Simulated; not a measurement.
**CHNaSiTe: density, localisation and related maps**

```xyz
5

C     0.6249   -0.4577   -0.8649
Na   -1.0328    1.4489   -0.7132
Si    1.4377   -0.0619    0.6070
Te   -1.0539   -1.1426    0.4866
H     0.6662   -0.7934   -1.9051
```

Geometry: PBE0-D3(BJ)/def2-SVP; core potentials replace the inner electrons of Te.

Level of theory: isolated molecule in a Gaussian basis; Kohn-Sham density functional theory, functional PBE0.

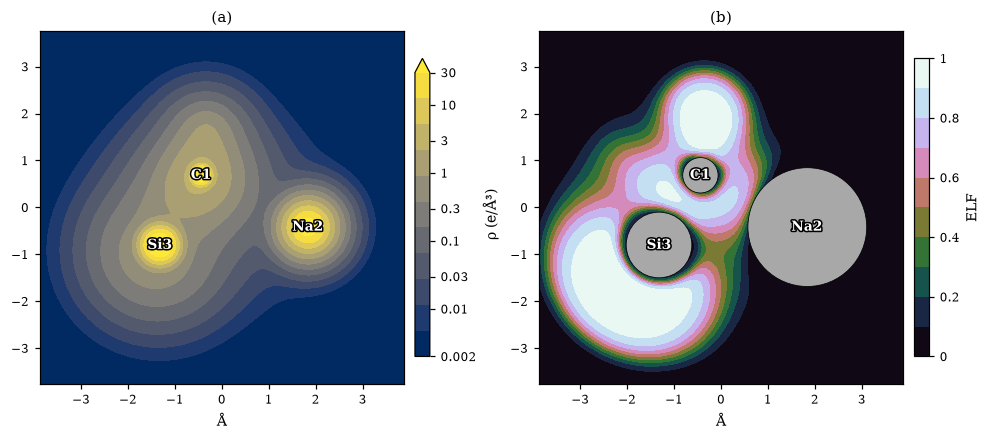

Figure 1. (a) electron density; (b) electron localisation function on the plane of atoms C1, Na2 and Si3. Grey discs cover the atomic cores in the ELF map.

Question: Describe what can be read from this map.

Answer: The plane passes through C, Na and Si nuclei. C–Si (1.73 Å): ρ is about 1.1 e/Å³ halfway; the ELF peaks at about 0.90 between the atoms; localised, covalent bonding. C–Na (2.53 Å): ρ at the midpoint is about 0.17 e/Å³; the ELF peaks at about 0.80 in the valence shell of C, 0.8 Å from its nucleus, and is about 0.30 at the midpoint. Na–Si (3.18 Å): ρ at the midpoint is about 0.15 e/Å³; the ELF peaks at about 0.55 in the valence shell of Si, 1.3 Å from its nucleus, and is about 0.45 at the midpoint.

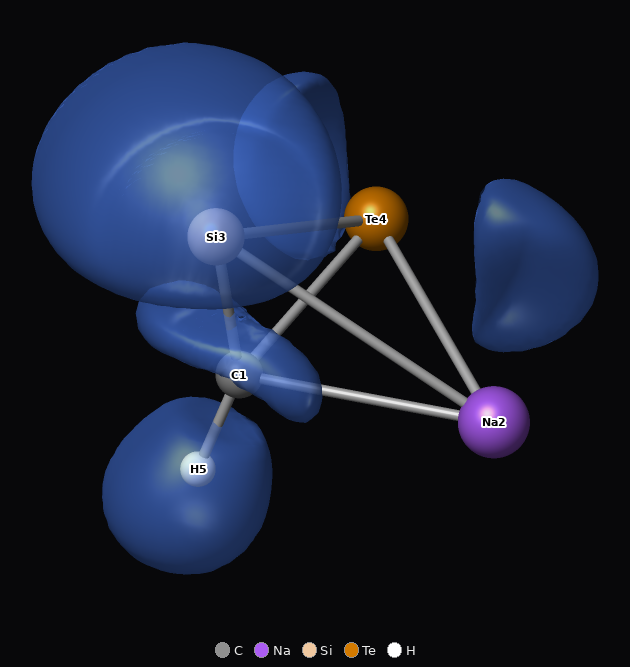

Figure 2. Isosurface of the electron localisation function at 0.85 (blue), seen across its widest extent. Core shells and regions of very low density are left out.

Question: What do the ELF domains correspond to?

Answer: The ELF exceeds this value in one region between bonded C–Si atoms (shared pairs), one region around a hydrogen nucleus, one lobe on Si, pointing away from the bonds (lone pairs) and two lobes on Te, pointing away from the bonds (lone pairs).


 C–Te (2.26 Å): the ELF peaks at about 0.75 in the valence shell of C, 0.8 Å from its nucleus, and drops to about 0.20 between the two atoms.

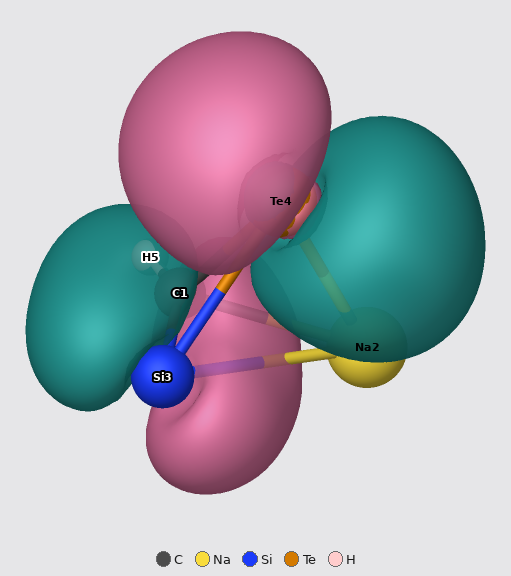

Figure 3. The HOMO at ±0.06 Å⁻³ᐟ² (teal and pink are the two phases), seen from one side.

Question: Describe this orbital and give its energy.

Answer: It lies mainly on Te4 (about 60 %), C1 (about 20 %), Si3 (about 15 %) and Na2 (about 10 %). Its energy is −4.78 eV.

Time and hardware: the run behind this (5 atoms in its input) took 13 s of wall time on one thread of Arm Neoverse V1. Launch command: `dft run input.yaml --threads 1 --pin off --max-ram 2610MiB --events-out events.jsonl --progress --plain --runs-dir runs`. The host was shared, so the time is rough. The program was a development build.
